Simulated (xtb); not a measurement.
**Run report: CH₅FNSi, geometry relaxation (part 1 of 5)**

System: CH₅FNSi, multiplicity 4, SMILES [CH2][SiH](N)F.
Method: GFN1-xTB (xtb 6.7.1).

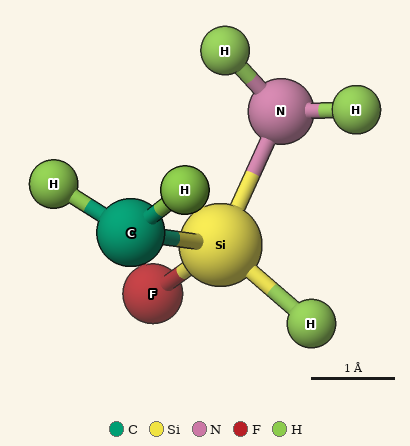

Figure 1. The input geometry (ball-and-stick view, seen at a tilt). Bond lengths as drawn: C–H 1.12 Å, C–Si 1.87 Å, F–Si 1.67 Å, H–N 1.05 Å, H–Si 1.48 Å and N–Si 1.79 Å.

The input:
```python
from pathlib import Path
import subprocess as sp
from rdkit import Chem
from rdkit.Chem import AllChem

smiles = "[CH2][SiH](N)F"
molecule = Chem.AddHs(Chem.MolFromSmiles(smiles))
params = AllChem.ETKDGv3()
params.randomSeed = 438
AllChem.EmbedMolecule(molecule, params)
Path("mol.xyz").write_text(Chem.MolToXYZBlock(molecule))

cmd = ["xtb", "mol.xyz", "--dipole", "-o", "lax", "-u", "3", "--gfn", "1", "--parallel", "1"]
with open("xtb.out", "w") as log:
    sp.run(cmd, stdout=log, stderr=sp.DEVNULL)
print(open("xtb.out").read())
```

File mol.xyz:
```
9

C     -0.751041    1.337510   -0.030955
Si    -0.564905   -0.523589    0.038285
N      1.182625   -0.901121   -0.102955
F     -1.475837   -1.320195   -1.113705
H      0.001404    1.717776    0.707847
H     -0.561437    1.737089   -1.056313
H     -1.025226   -0.989082    1.364152
H      1.631382   -0.147217   -0.687200
H      1.563033   -0.911171    0.880842
```

Machine: 1 thread of AMD EPYC (Zen 5), 176 GiB of memory available, shared host.

Command:
```bash
python job.py
```

The program's output:
```
* xtb version 6.7.1
   ID    Z sym.   atoms
    1    6 C      1
    2   14 Si     2
    3    7 N      3
    4    9 F      4
    5    1 H      5-9

           -------------------------------------------------
          |                Calculation Setup                |
           -------------------------------------------------

          program call               : xtb mol.xyz --dipole -o lax -u 3 --gfn 1 --parallel 1
          coordinate file            : mol.xyz
          omp threads                :                     1

           -------------------------------------------------
          |                 G F N 1 - x T B                 |
           -------------------------------------------------

      * Hamiltonian:
        H0-scaling (s, p, d)           1.850000    2.250000    2.000000
        zeta-weighting                 0.000000
      * Dispersion:
        s8                             2.400000
        a1                             0.630000
        a2                             5.000000
        s9                             0.000000
      * Repulsion:
        kExp                           1.500000
        rExp                           1.000000
      * Coulomb:
        alpha                          2.000000
        third order                    atomic
        anisotropic                    false
      * Halogen bond correction:
        rad-scale                      1.300000
        damping                        0.440000

          ...................................................
          :                      SETUP                      :
          :.................................................:
          :  # basis functions                  32          :
          :  # atomic orbitals                  31          :
          :  # shells                           19          :
          :  # electrons                        25          :
          :  # halogen bonds                     0          :
          :  max. iterations                   250          :
          :  Hamiltonian                  GFN1-xTB          :
          :  restarted?                      false          :
          :  GBSA solvation                  false          :
          :  PC potential                    false          :
          :  electronic temp.          300.0000000     K    :
          :  accuracy                    1.0000000          :
          :  -> integral cutoff          0.2500000E+02      :
          :  -> integral neglect         0.1000000E-07      :
          :  -> SCF convergence          0.1000000E-05 Eh   :
          :  -> wf. convergence          0.2000000E-04 e    :
          :  Broyden damping             0.4000000          :
          :  net charge                          0          :
          :  unpaired electrons                  3          :
          ...................................................

 iter      E             dE          RMSdq      gap      omega  full diag
   1    -14.7162495 -0.147162E+02  0.689E+00    0.14       0.0  T
   2    -14.5671519  0.149098E+00  0.543E+00    0.63       1.0  T
   3    -14.6919007 -0.124749E+00  0.374E+00    0.21       1.0  T
   4    -14.7769695 -0.850689E-01  0.136E+00    0.17       1.0  T
   5    -14.7761016  0.867936E-03  0.193E+00    0.16       1.0  T
   6    -14.7849572 -0.885562E-02  0.144E+00    0.03       1.0  T
   7    -14.7573339  0.276234E-01  0.185E+00    0.14       1.0  T
   8    -14.8131969 -0.558631E-01  0.459E-01    0.06       1.0  T
   9    -14.7986365  0.145605E-01  0.102E+00    0.05       1.0  T
  10    -14.8117775 -0.131410E-01  0.466E-01    0.03       1.0  T
  11    -14.8149746 -0.319710E-02  0.183E-01    0.04       1.0  T
  12    -14.8153957 -0.421106E-03  0.753E-02    0.05       1.0  T
  13    -14.8154618 -0.661298E-04  0.495E-02    0.04       1.0  T
  14    -14.8155069 -0.450738E-04  0.181E-02    0.04       1.8  T
  15    -14.8155074 -0.534466E-06  0.165E-02    0.04       2.0  T
  16    -14.8155116 -0.415367E-05  0.233E-03    0.04      14.3  T
  17    -14.8155116 -0.632550E-07  0.148E-03    0.04      22.5  T
  18    -14.8155117 -0.410644E-07  0.321E-04    0.04     103.8  T
  19    -14.8155117 -0.185743E-08  0.401E-05    0.04     830.6  T
  20    -14.8155117 -0.214158E-10  0.124E-05    0.04    2691.7  T

   *** convergence criteria satisfied after 20 iterations ***

         #    Occupation            Energy/Eh            Energy/eV
      -------------------------------------------------------------
         1        2.0000           -0.8078710             -21.9833
       ...           ...                  ...                  ...
         8        2.0000           -0.5157823             -14.0351
         9        2.0000           -0.5065043             -13.7827
        10        2.0000           -0.4875612             -13.2672
        11        1.5622           -0.4486517             -12.2084
        12        1.4378           -0.4481769             -12.1955
        13        1.0000           -0.3873625             -10.5407
        14        0.6937           -0.1454924              -3.9591 (HOMO)
        15        0.3063           -0.1439393              -3.9168 (LUMO)
        16                         -0.1281698              -3.4877
        17                         -0.0853957              -2.3237
        18                         -0.0730578              -1.9880
        19                         -0.0687414              -1.8705
       ...                                ...                  ...
        31                          1.2649278              34.4204
      -------------------------------------------------------------
                  HL-Gap            0.0015531 Eh            0.0423 eV
             Fermi-level           -0.2965651 Eh           -8.0699 eV

 SCC (total)                   0 d,  0 h,  0 min,  0.005 sec
 SCC setup                      ...        0 min,  0.000 sec (  1.166%)
 Dispersion                     ...        0 min,  0.000 sec (  0.583%)
 classical contributions        ...        0 min,  0.000 sec (  0.239%)
 integral evaluation            ...        0 min,  0.001 sec ( 19.528%)
 iterations                     ...        0 min,  0.002 sec ( 43.851%)
 molecular gradient             ...        0 min,  0.002 sec ( 33.214%)
 printout                       ...        0 min,  0.000 sec (  1.261%)

         :::::::::::::::::::::::::::::::::::::::::::::::::::::
         ::                     SUMMARY                     ::
         :::::::::::::::::::::::::::::::::::::::::::::::::::::
         :: total energy             -14.728754893120 Eh    ::
         :: gradient norm              0.087083827903 Eh/a0 ::
         :: HOMO-LUMO gap              0.042262748517 eV    ::
         ::.................................................::
         :: SCC energy               -14.815511683936 Eh    ::
         :: -> electrostatic           0.024097409723 Eh    ::
         :: repulsion energy           0.089237641689 Eh    ::
         :: dispersion energy         -0.002480850874 Eh    ::
         :: halogen bond corr.         0.000000000000 Eh    ::
         :: add. restraining           0.000000000000 Eh    ::
         :: total charge              -0.000000000000 e     ::
         :::::::::::::::::::::::::::::::::::::::::::::::::::::

      -----------------------------------------------------------
     |                   =====================                   |
     |                        A N C O P T                        |
     |                   =====================                   |
     |               Approximate Normal Coordinate               |
     |                Rational Function Optimizer                |
      -----------------------------------------------------------
      -----------------------------------------------------------
     |                   =====================                   |
     |                        A N C O P T                        |
     |                   =====================                   |
     |               Approximate Normal Coordinate               |
     |                Rational Function Optimizer                |
      -----------------------------------------------------------

          ...................................................
          :                      SETUP                      :
          :.................................................:
          :   optimization level               lax          :
          :   max. optcycles                   200          :
          :   ANC micro-cycles                  20          :
          :   degrees of freedom                21          :
          :.................................................:
          :   RF solver                   davidson          :
          :   write xtbopt.log                true          :
          :   linear?                        false          :
          :   energy convergence         0.2000000E-04 Eh   :
          :   grad. convergence          0.2500000E-02 Eh/α :
          :   maxmium RF displ.          1.0000000          :
          :   Hlow (freq-cutoff)         0.1000000E-01      :
          :   Hmax (freq-cutoff)         5.0000000          :
          :   S6 in model hess.         20.0000000          :
          ...................................................

generating ANC from exact Hessian ...
Using Lindh-Hessian (1995)
 Shifting diagonal of input Hessian by    4.4134404599899492E-003
 Lowest  eigenvalues of input Hessian
    0.000000    0.000000    0.000000    0.000000    0.000000    0.000000
    0.010000    0.012141    0.014716    0.021738    0.025309    0.035470
    0.046990    0.050823    0.066794    0.087877    0.102081    0.117044
 Highest eigenvalues
    0.701541    0.837464    0.964537    1.085923    1.174948    1.411110

........................................................................
.............................. CYCLE    1 ..............................
........................................................................

 iter      E             dE          RMSdq      gap      omega  full diag
   1    -14.8155117 -0.148155E+02  0.128E-05    0.04       0.0  T
   2    -14.8155117  0.389903E-09  0.151E-04    0.04     221.4  T
   3    -14.8155117 -0.392676E-09  0.135E-06    0.04   24681.2  T
     SCC iter.                  ...        0 min,  0.001 sec
     gradient                   ...        0 min,  0.002 sec
 * total energy  :   -14.7287549 Eh     change       -0.2405187E-11 Eh
   gradient norm :     0.0870836 Eh/α   predicted     0.0000000E+00 (-100.00%)
   displ. norm   :     0.5819274 α      lambda       -0.3122542E-01
   maximum displ.:     0.3369248 α      in ANC's #2, #8, #10, ...

........................................................................
.............................. CYCLE    2 ..............................
........................................................................

 iter      E             dE          RMSdq      gap      omega  full diag
   1    -14.8591110 -0.148591E+02  0.958E-01    1.49       0.0  T
   2    -14.7990631  0.600479E-01  0.210E+00    1.46       1.0  T
   3    -14.8510886 -0.520255E-01  0.111E+00    1.30       1.0  T
   4    -14.8640100 -0.129214E-01  0.357E-01    1.33       1.0  T
   5    -14.8631599  0.850006E-03  0.412E-01    1.32       1.0  T
   6    -14.8644519 -0.129193E-02  0.276E-01    1.30       1.0  T
   7    -14.8647882 -0.336292E-03  0.241E-01    1.31       1.0  T
   8    -14.8654809 -0.692706E-03  0.965E-02    1.31       1.0  T
   9    -14.8656130 -0.132143E-03  0.573E-03    1.31       5.8  T
  10    -14.8656134 -0.415486E-06  0.159E-03    1.31      21.0  T
  11    -14.8656135 -0.295286E-07  0.578E-04    1.31      57.7  T
  12    -14.8656135 -0.457433E-08  0.103E-04    1.31     323.9  T
  13    -14.8656135 -0.117371E-09  0.486E-05    1.31     686.2  T
     SCC iter.                  ...        0 min,  0.001 sec
     gradient                   ...        0 min,  0.002 sec
 * total energy  :   -14.7731216 Eh     change       -0.4436672E-01 Eh
   gradient norm :     0.1081909 Eh/α   predicted    -0.2089980E-01 ( -52.89%)
   displ. norm   :     0.6699302 α      lambda       -0.5612845E-01
   maximum displ.:     0.4100607 α      in ANC's #8, #10, #2, ...

........................................................................
.............................. CYCLE    3 ..............................
........................................................................

 iter      E             dE          RMSdq      gap      omega  full diag
   1    -14.8967695 -0.148968E+02  0.107E+00    3.23       0.0  T
   2    -14.8196149  0.771546E-01  0.247E+00    3.41       1.0  T
   3    -14.8969835 -0.773686E-01  0.854E-01    3.17       1.0  T
   4    -14.9033974 -0.641391E-02  0.374E-01    3.21       1.0  T
   5    -14.9045555 -0.115810E-02  0.160E-01    3.24       1.0  T
   6    -14.9048401 -0.284598E-03  0.346E-02    3.23       1.0  T
   7    -14.9048505 -0.103728E-04  0.145E-02    3.23       2.3  T
   8    -14.9048533 -0.286332E-05  0.242E-03    3.23      13.8  T
   9    -14.9048528  0.550649E-06  0.674E-03    3.23       4.9  T
  10    -14.9048534 -0.574060E-06  0.176E-03    3.23      18.9  T
  11    -14.9048534 -0.443148E-07  0.157E-04    3.23     212.3  T
  12    -14.9048534 -0.252447E-09  0.433E-05    3.23     770.2  T
     SCC iter.                  ...        0 min,  0.001 sec
     gradient                   ...        0 min,  0.002 sec
 * total energy  :   -14.8156107 Eh     change       -0.4248913E-01 Eh
   gradient norm :     0.0623774 Eh/α   predicted    -0.4065962E-01 (  -4.31%)
   displ. norm   :     0.5401258 α      lambda       -0.2310746E-01
   maximum displ.:     0.3541534 α      in ANC's #8, #2, #10, ...

........................................................................
.............................. CYCLE    4 ..............................
........................................................................

 iter      E             dE          RMSdq      gap      omega  full diag
   1    -14.9151068 -0.149151E+02  0.540E-01    3.91       0.0  T
   2    -14.8842778  0.308290E-01  0.153E+00    3.93       1.0  T
   3    -14.9156265 -0.313487E-01  0.424E-01    3.89       1.0  T
   4    -14.9164474 -0.820840E-03  0.281E-01    3.89       1.0  T
   5    -14.9171933 -0.745871E-03  0.101E-01    3.90       1.0  T
   6    -14.9173001 -0.106810E-03  0.138E-02    3.90       2.4  T
   7    -14.9172970  0.307164E-05  0.167E-02    3.90       2.0  T
   8    -14.9173005 -0.347271E-05  0.290E-03    3.90      11.5  T
   9    -14.9173005 -0.747147E-07  0.159E-03    3.90      21.0  T
  10    -14.9173006 -0.249092E-07  0.528E-04    3.90      63.1  T
  11    -14.9173006 -0.334483E-08  0.176E-05    3.90    1895.3  T
  12    -14.9173006  0.298250E-11  0.179E-05    3.90    1857.5  T
     SCC iter.                  ...        0 min,  0.001 sec
     gradient                   ...        0 min,  0.002 sec
 * total energy  :   -14.8307354 Eh     change       -0.1512467E-01 Eh
   gradient norm :     0.0524968 Eh/α   predicted    -0.1492435E-01 (  -1.32%)
   displ. norm   :     0.4480650 α      lambda       -0.1083457E-01
   maximum displ.:     0.2254396 α      in ANC's #8, #3, #2, ...

........................................................................
.............................. CYCLE    5 ..............................
........................................................................
```

The xtb run behind this (9 atoms in its input) took 0.3 s of wall time on one thread of AMD EPYC 9R45 (Zen 5). The machine was shared with other jobs.
